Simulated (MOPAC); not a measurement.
# GaAlNH5 (SMILES [NH2][GaH][AlH2]): AM1

What is the electrostatic solvation energy at fixed shape (COSMO, water) of GaAlNH5 at AM1? 

Program for the calculation: MOPAC 23.2.5.

7 further runs of the same task are left out: 1 that didn't finish, 6 set aside as unsound or not needed.

## 1. The molecule

The species is GaAlNH5 (8 atoms), meant as a singlet with charge 0. As SMILES, `[NH2][GaH][AlH2]`. The shape comes from GFN2-xTB, which is rough for such elements, and wasn't checked as a minimum.

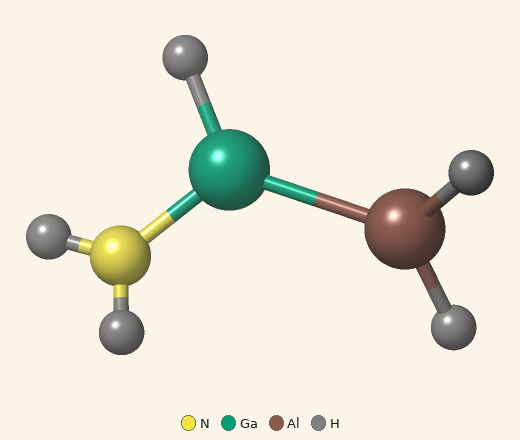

The structure, seen from a chosen angle (nitrogen yellow, gallium teal, aluminium brown, hydrogen grey).

## 2. Energy and gradient at AM1

calc.mop reads:

```
AM1 DISP GRADIENTS BONDS 1SCF AUX(PRECISION=6) THREADS=1
gradient of AlGaH5N

N -1.836130 1 0.126470 1 0.129860 1
Ga -0.122990 1 0.780860 1 0.122900 1
Al 1.896940 1 -0.696930 1 -0.231090 1
H -2.681400 1 0.674980 1 0.250060 1
H -2.118380 1 -0.831110 1 -0.056500 1
H -0.251300 1 2.369850 1 0.445800 1
H 3.158310 1 -0.639250 1 0.690320 1
H 1.954950 1 -1.784880 1 -1.351350 1
```

Launch:

```sh
$ mopac calc.mop
```

calc.out, shortened:

```text
MOPAC v23.2.5
AM1 CALCULATION RESULTS
[...]
           Empirical Formula: H5 N Ga Al  =     8 atoms
      MOLECULAR POINT GROUP   :   C1
[...]
     SCF FIELD WAS ACHIEVED
[...]
                              SUM =         40.55218 KCAL/MOL = FINAL HEAT OF FORMATION
          TOTAL ENERGY            =       -383.71134 EV
          ELECTRONIC ENERGY       =       -923.09398 EV
          CORE-CORE REPULSION     =        539.38265 EV
          COSMO AREA              =        125.38 SQUARE ANGSTROMS
          COSMO VOLUME            =        112.23 CUBIC ANGSTROMS
          GRADIENT NORM           =         75.72405          =       26.77250 PER ATOM
          IONIZATION POTENTIAL    =          8.904379 EV
          HOMO LUMO ENERGIES (EV) =         -8.904 -1.876
          NO. OF FILLED LEVELS    =          8
          MOLECULAR WEIGHT        =        115.7627         POINT GROUP:  C1
[...]
                             CARTESIAN COORDINATES
   1    N       -1.836130000     0.126470000     0.129860000
   2   Ga       -0.122990000     0.780860000     0.122900000
   3   Al        1.896940000    -0.696930000    -0.231090000
   4    H       -2.681400000     0.674980000     0.250060000
   5    H       -2.118380000    -0.831110000    -0.056500000
   6    H       -0.251300000     2.369850000     0.445800000
   7    H        3.158310000    -0.639250000     0.690320000
   8    H        1.954950000    -1.784880000    -1.351350000
           Empirical Formula: H5 N Ga Al  =     8 atoms
      MOLECULAR POINT GROUP   :   C1
[...]
              NET ATOMIC CHARGES AND DIPOLE CONTRIBUTIONS
  ATOM NO.   TYPE          CHARGE      No. of ELECS.   s-Pop       p-Pop
    1          N          -0.384294        5.3843     1.57813     3.80616
    2         Ga           0.231653        2.7683     0.20493     2.56341
    3         Al          -0.044784        3.0448     1.21984     1.82495
    4          H           0.166359        0.8336     0.83364
    5          H           0.160083        0.8399     0.83992
    6          H          -0.034360        1.0344     1.03436
    7          H          -0.053070        1.0531     1.05307
    8          H          -0.041586        1.0416     1.04159
 DIPOLE           X         Y         Z       TOTAL
 POINT-CHG.    -2.081     0.814     0.124     2.238
 HYBRID        -0.412    -0.837     0.003     0.933
 SUM           -2.493    -0.023     0.127     2.497
[...]
 * JOB ENDED NORMALLY *
[...]
```

It took 0.02 s on 1 thread of Arm Neoverse V2, shared host.

## 3. Energy and one-electron properties at AM1 (COSMO water)

run.mop reads:

```
SHIFT=-5 SUPER VECTORS ITRY=100 EPS=78.4 1SCF AM1 AUX(PRECISION=6) THREADS=1
properties of AlGaH5N
[NH2][GaH][AlH2]
N     0.000000  0    0.000000  0    0.000000  0   0   0   0
Ga    1.833882  1    0.000000  0    0.000000  0   1   0   0
Al    2.527704  1  122.575900  1    0.000000  0   2   1   0
H     1.014787  1  125.851530  1 -178.818790  1   1   2   3
H     1.015556  1  107.451380  1 -175.685970  1   1   4   2
H     1.626535  1  105.911440  1    3.732310  1   2   1   4
H     1.563131  1  122.732910  1   44.802550  1   3   2   6
H     1.562684  1  114.727990  1 -177.398580  1   3   7   2
```

Launch:

```sh
$ mopac run.mop
```

run.out, shortened:

```text
MOPAC v23.2.5
AM1 CALCULATION RESULTS
[...]
           Empirical Formula: H5 N Ga Al  =     8 atoms
      MOLECULAR POINT GROUP   :   C1
[...]
     SCF FIELD WAS ACHIEVED
[...]
          FINAL HEAT OF FORMATION =         35.43422 KCAL/MOL =     148.25679 KJ/MOL
          VAN DER WAALS AREA      =        125.38 SQUARE ANGSTROMS
          DIELECTRIC ENERGY       =         -0.31143 EV
          COSMO AREA              =        125.38 SQUARE ANGSTROMS
          COSMO VOLUME            =        113.12 CUBIC ANGSTROMS
          IONIZATION POTENTIAL    =          9.008526 EV
          HOMO LUMO ENERGIES (EV) =         -9.009 -1.939
          NO. OF FILLED LEVELS    =          8
          MOLECULAR WEIGHT        =        115.7627         POINT GROUP:  C1
[...]
                             CARTESIAN COORDINATES
   1    N        0.000000000     0.000000000     0.000000000
   2   Ga        1.833882000     0.000000000     0.000000000
   3   Al        3.194839241     2.130042934     0.000000000
   4    H       -0.594347435    -0.822348027     0.016955932
   5    H       -0.604655610     0.814000871     0.056108502
   6    H        2.279798587    -1.562666636    -0.069623895
   7    H        4.390246586     2.369273904    -0.978339586
   8    H        2.865064837     3.336735214     0.936548914
           Empirical Formula: H5 N Ga Al  =     8 atoms
      MOLECULAR POINT GROUP   :   C1
[...]
              NET ATOMIC CHARGES AND DIPOLE CONTRIBUTIONS
  ATOM NO.   TYPE          CHARGE      No. of ELECS.   s-Pop       p-Pop
    1          N          -0.325939        5.3259     1.57770     3.74824
    2         Ga           0.229301        2.7707     0.18321     2.58749
    3         Al          -0.026887        3.0269     1.21820     1.80868
    4          H           0.198302        0.8017     0.80170
    5          H           0.194368        0.8056     0.80563
    6          H          -0.101487        1.1015     1.10149
    7          H          -0.089396        1.0894     1.08940
    8          H          -0.078263        1.0783     1.07826
 DIPOLE           X         Y         Z       TOTAL
 POINT-CHG.    -3.597    -1.808     0.170     4.029
 HYBRID        -0.466     0.843    -0.102     0.969
 SUM           -4.063    -0.965     0.068     4.177
[...]
 * JOB ENDED NORMALLY *
[...]
```

Run time: 0.02 s. Hardware: 1 thread of Arm Neoverse V2, shared host.

Atomic charges (e):

```
atom  program's own
  N1         -0.326
 Ga2         +0.229
 Al3         -0.027
  H4         +0.198
  H5         +0.194
  H6         -0.101
  H7         -0.089
  H8         -0.078
```

## 4. Results

At AM1:

| quantity | value |
| --- | --- |
| gas phase: total energy | -14.10113 Eh |
| gas phase: dipole moment | 2.50 D |
| gas phase: HOMO energy | -8.90 eV |
| gas phase: LUMO energy | -1.88 eV |
| gas phase: HOMO–LUMO gap | 7.03 eV |
| gas phase: heat of formation at this unrelaxed shape | 40.6 kcal/mol |
| gas phase: largest force on an atom | 1.538 eV/Å |
| COSMO, water: dipole moment | 4.18 D |
| COSMO, water: HOMO energy | -9.01 eV |
| COSMO, water: LUMO energy | -1.94 eV |
| COSMO, water: HOMO–LUMO gap | 7.07 eV |
| COSMO, water: heat of formation | 35.4 kcal/mol |
| energy change from gas to solvent at fixed shape | -0.222 eV |

What this shows: The solvent model (COSMO, water) lowers the energy by 0.22 eV (−21.4 kJ/mol) at the same shape. It holds the electrostatic part alone, without cavity or dispersion terms. The largest force (gas phase) is 1.54 eV/Å: the shape isn't a stationary point for this species at this level.
